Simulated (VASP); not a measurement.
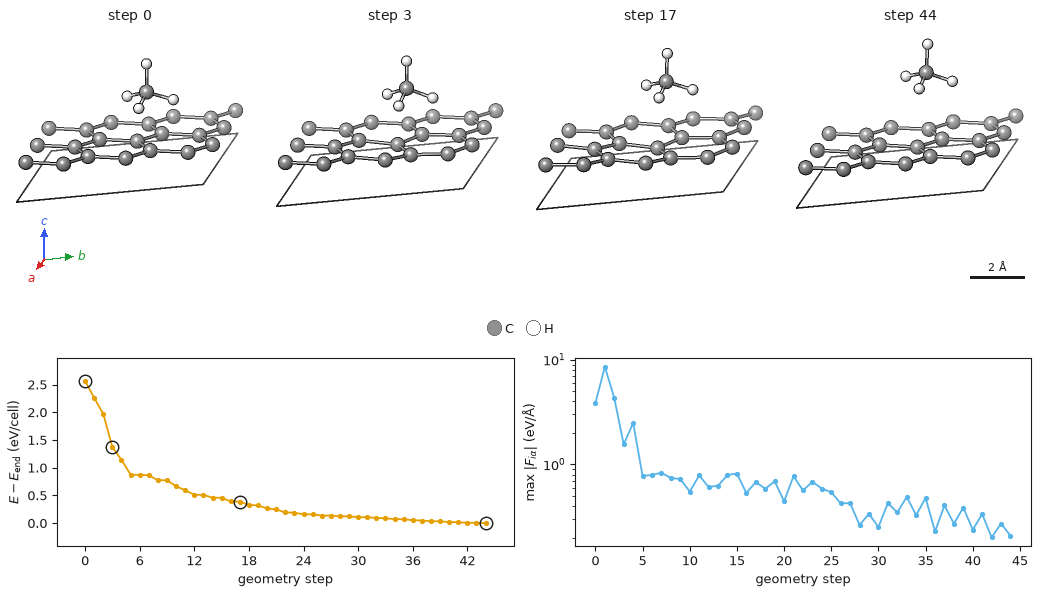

Frames of a relaxation of a slab of composition H₄C₁₉, marked on the history of the run. Style: ball-and-stick. Shown: the cell of the calculation, outlined in the plane, without the vacuum (origin shifted), slightly off an axis.

The run lets the atoms move in a fixed cell.

Theory: Kohn-Sham DFT of a periodic cell, PBE with D3(BJ), VASP PAW PBE potentials, recommended (VASP 6.6.1).

The input:
```
PREC = Accurate
ENCUT = 520
EDIFF = 1E-6
ISMEAR = -1
SIGMA = 0.02
LREAL = Auto
LASPH = True
NELM = 100
ALGO = Normal
ISIF = 2
LWAVE = False
LCHARG = False
GGA = PE
IVDW = 12
IBRION = 2
NSW = 45
EDIFFG = -0.08
```

Command:
```bash
cat potpaw_PBE.64/C/POTCAR potpaw_PBE.64/H/POTCAR > POTCAR
mpirun -np 1 vasp_std > vasp.out
```

**Describe the path.**

The relaxation stopped without meeting its thresholds, so the last structure isn't shown to be converged. After 44 geometry steps the energy has fallen by 2.568 eV per cell of the calculation. Largest force component: 3.8 eV/Å at the start, 0.21 eV/Å at the end. The largest move relative to the layer's centre is that of an H atom, 0.78 Å along the normal (+c). By element the largest moves are H 0.78 Å, C 0.75 Å. The cell stays as it was. Near-neighbour distances that change, for instance: C–C 1.424 → 1.403 Å, C–C 1.424 → 1.436 Å, C–H 1.090 → 1.096 Å. From step 0 to 3: a C atom moves most (0.16 Å), energy −1.192 eV per cell of the calculation. From step 3 to 17: an H atom moves most (0.34 Å), energy −0.985 eV per cell of the calculation. From step 17 to 44: C and H atoms move most (0.36 Å), energy −0.390 eV per cell of the calculation.

| step | E − E(0), meV/atom | largest force component, eV/Å |
| --- | --- | --- |
| 0 | 0.00 | 3.8458 |
| 1 | -13.21 | 8.5872 |
| 2 | -25.95 | 4.3025 |
| 3 | -51.82 | 1.5518 |
| 4 | -61.96 | 2.4953 |
| 5 | -73.53 | 0.7769 |
| 6 | -73.75 | 0.7945 |
| 7 | -74.06 | 0.8326 |
| 8 | -77.93 | 0.7411 |
| 9 | -77.93 | 0.7268 |
| 10 | -82.69 | 0.5497 |
| 12 | -89.36 | 0.6086 |
| 14 | -91.68 | 0.7910 |
| 15 | -91.70 | 0.8188 |
| 17 | -94.66 | 0.6795 |
| 19 | -97.69 | 0.6901 |
| 21 | -100.84 | 0.7722 |
| 23 | -103.42 | 0.6831 |
| 24 | -104.67 | 0.5878 |
| 26 | -105.65 | 0.4256 |
| 28 | -106.25 | 0.2642 |
| 30 | -106.87 | 0.2522 |
| 31 | -106.97 | 0.4268 |
| 33 | -107.88 | 0.4889 |
| 35 | -108.61 | 0.4779 |
| 37 | -109.55 | 0.4062 |
| 39 | -110.20 | 0.3868 |
| 40 | -110.70 | 0.2378 |
| 42 | -111.33 | 0.2008 |
| 44 | -111.64 | 0.2087 |

Timing: the PBE+D3(BJ) relaxation behind this (23 atoms in its input) lasted 43 min of wall time on one MPI rank of Intel Xeon Platinum 8488C (Sapphire Rapids). The host was shared with other jobs.
